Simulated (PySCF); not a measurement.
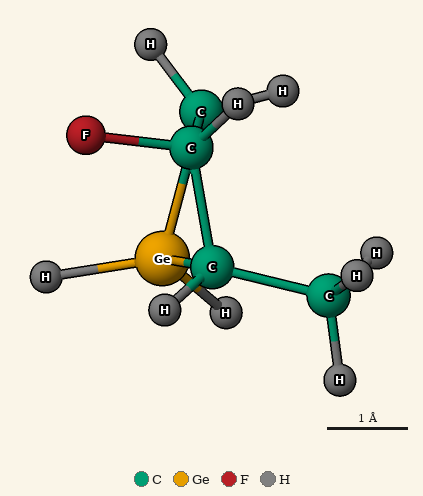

**Figure 1.** The structure (ball-and-stick view, seen at a tilt). Sticks mark near contacts. Bond lengths as drawn: C–C 1.52 to 1.53 Å, C–F 1.39 Å, C–Ge 1.99 to 2.01 Å, C–H 1.09 to 1.10 Å and Ge–H 1.50 to 1.51 Å.

# NMR shielding calculation, with input and output: C4H9FGe

- system: C4H9FGe, SMILES C[C@@H]1[GeH2][CH2][C@H]1F
- method: GIAO KT2/pcSseg-1 NMR shielding, non-relativistic, gas phase (PySCF 2.14.0)

The geometry comes from this level: GFN2-xTB. It belongs to a series of runs on one base structure; here: KT2/pcSseg-1; grid level 1. Figures and captions count atoms from 1; the log counts them from 0 in places.

## What the program printed
```
final grid: 55688 points
cycle   1  E = -2346.8907111153  dE = -1.273e-01  |g| = 9.097e-01  |ddm| = 3.466e+00
cycle   2  E = -2346.6227128999  dE =  2.680e-01  |g| = 1.429e+00  |ddm| = 2.107e+00
cycle   3  E = -2347.0153281982  dE = -3.926e-01  |g| = 1.489e-01  |ddm| = 1.607e+00
cycle   4  E = -2347.0201387132  dE = -4.811e-03  |g| = 6.395e-02  |ddm| = 2.342e-01
cycle   5  E = -2347.0210121910  dE = -8.735e-04  |g| = 1.504e-02  |ddm| = 6.885e-02
cycle   6  E = -2347.0210645600  dE = -5.237e-05  |g| = 5.320e-03  |ddm| = 1.838e-02
cycle   7  E = -2347.0210695402  dE = -4.980e-06  |g| = 1.580e-03  |ddm| = 5.885e-03
cycle   8  E = -2347.0210701316  dE = -5.914e-07  |g| = 4.251e-04  |ddm| = 2.254e-03
cycle   9  E = -2347.0210701772  dE = -4.559e-08  |g| = 1.379e-04  |ddm| = 5.380e-04
cycle  10  E = -2347.0210701818  dE = -4.578e-09  |g| = 3.154e-05  |ddm| = 1.630e-04
cycle  11  E = -2347.0210701821  dE = -2.747e-10  |g| = 9.935e-06  |ddm| = 5.430e-05
converged SCF energy = -2347.0210701821

GIAO shielding tensors (ppm)
atom      isotropic    diamagn.    paramagn.     s11        s22        s33       span
  0 C      167.567     247.530     -79.963    153.436    165.065    184.199     30.764
  1 C      139.297     249.642    -110.345    121.576    133.291    163.024     41.448
  2 Ge    1432.667    2760.648   -1327.981   1355.143   1404.718   1538.140    182.997
  3 C      158.941     251.936     -92.995    135.842    150.913    190.067     54.225
  4 C       79.727     247.576    -167.849     56.350     67.249    115.581     59.231
  5 F      324.639     476.709    -152.069    282.496    333.616    357.805     75.309
  6 H       29.978      28.978       1.000     25.564     27.751     36.618     11.054
  7 H       30.275      30.673      -0.397     26.103     30.144     34.580      8.477
  8 H       30.090      29.220       0.870     25.351     27.506     37.413     12.062
  9 H       29.036      31.842      -2.806     24.724     28.485     33.899      9.175
 10 H       26.453      29.462      -3.008     20.410     22.045     36.905     16.495
 11 H       26.918      29.124      -2.206     21.263     21.791     37.700     16.437
 12 H       29.270      30.646      -1.376     25.824     27.244     34.742      8.918
 13 H       29.597      29.965      -0.367     26.076     26.352     36.365     10.289
 14 H       26.339      31.136      -4.797     22.576     26.834     29.606      7.030
```

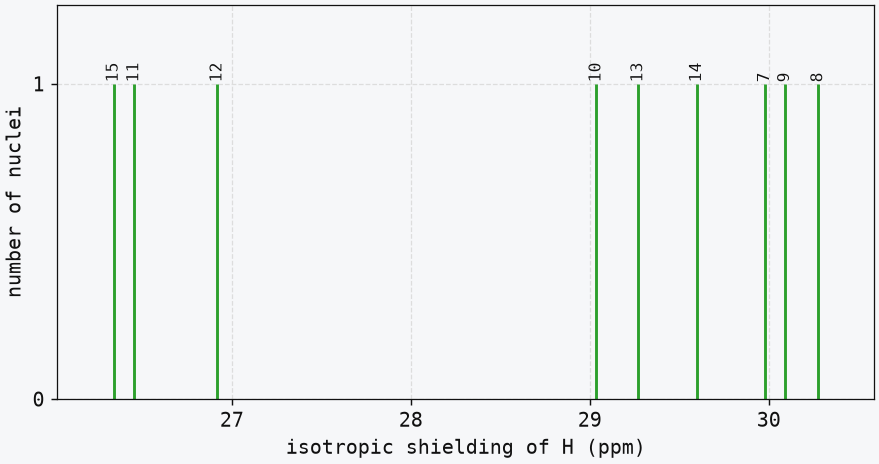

**Figure 2.** Isotropic shieldings of the hydrogen nuclei in this fixed geometry, labelled by atom number; shielding grows to the right, so chemical shift grows to the left. The least shielded is H15 (26.3 ppm), the most shielded H8 (30.3 ppm).

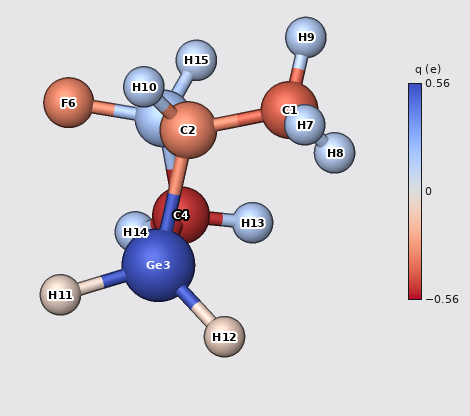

**Figure 3.** IAO charges, as the colour of each atom (ball-and-stick view, seen at a tilt; atoms are numbered from 1 in the order of the input). By element: C −0.50 to +0.18, Ge +0.53, F −0.33 and H −0.08 to +0.16 e.

This output came from the following input.

## The input
```
{"job": {"kind": "nmr", "xc": "KT2", "basis": "pcSseg-1", "pop": true, "grid": 1}, "charge": 0, "multiplicity": 1}
C     -1.665287     0.078140    -0.680802
C     -0.693895     0.202608     0.477965
Ge     0.921284     1.329284     0.090073
C      1.443661    -0.559047    -0.269300
C      0.259599    -0.993381     0.594510
F      0.701773    -1.032205     1.909007
H     -2.260708     0.985337    -0.768516
H     -1.130530    -0.071903    -1.618488
H     -2.340370    -0.764730    -0.533498
H     -1.238124     0.350238     1.410901
H      1.604661     1.978114     1.261824
H      0.875442     2.308131    -1.062124
H      1.298880    -0.857455    -1.304888
H      2.387339    -0.964689     0.084752
H     -0.168139    -1.980453     0.386670
```

The first line tells a small driver script what to run in PySCF; the rest is the geometry in Å.

Launch command:
```bash
OMP_NUM_THREADS=1 python <driver script> task.json out
```

## Results in brief

| quantity | value |
| --- | --- |
| outcome | converged |
| total energy | −2347.021070 hartree |
| HOMO | −6.65 eV |
| LUMO | −0.59 eV |
| dipole moment | 1.70 D |
| isotropic shielding, C | 79.7 to 167.6 ppm |
| isotropic shielding, Ge | 1432.7 ppm |
| isotropic shielding, F | 324.6 ppm |
| isotropic shielding, H | 26.3 to 30.3 ppm |
| hardware | 1 CPU thread, shared host |
| wall time | 21 s |
| peak memory | 0.72 GiB |

## Notes

Settings chosen away from the usual ones: KT2/pcSseg-1; grid level 1. Spin–orbit coupling is left out, which matters for the heavy atoms.

Hardware: one thread of Arm Neoverse V2. The machine was shared with other jobs.
